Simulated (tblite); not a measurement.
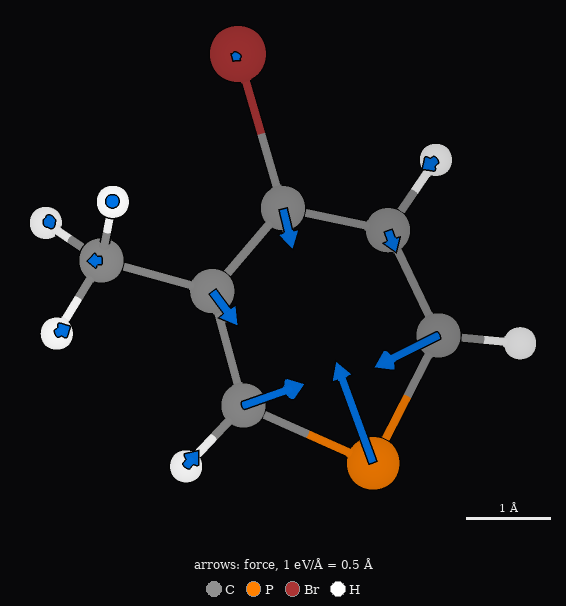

Starting geometry of C6H6BrP with the computed forces as blue arrows. The picture is a ball-and-stick view, seen at a tilt.

The calculation used tblite 0.8.0, GFN2-xTB geometry optimisation, gas phase. 

### Is this structure relaxed? If not, where do the atoms go?

It isn't relaxed: the largest force vector, on the P atom, is 2.64 eV/Å. The final displacements follow the starting forces only in part (cosine between the two patterns 0.69). The energy falls by 30.8 kJ/mol in 24 geometry steps. The largest move after the best rigid fit is that of the Br atom, 0.075 Å. By element the largest moves are Br 0.075 Å, H 0.074 Å, C 0.072 Å, P 0.061 Å. Among the contacts that change: C–P 1.822 → 1.733 Å, C–C 1.414 → 1.384 Å, C–C 1.395 → 1.377 Å, C–H 1.097 → 1.082 Å. Among the angles between lasting bonds that change: C–C–H 116.0° → 118.8°, C–C–C 116.9° → 119.7°, H–C–H 106.3° → 108.8°.

Timing: the GFN2-xTB geometry optimisation behind this (14 atoms in its input) needed 0.18 s on one thread of Arm Neoverse V1, with a peak memory of 0.18 GiB. The host was shared, so the time is rough.
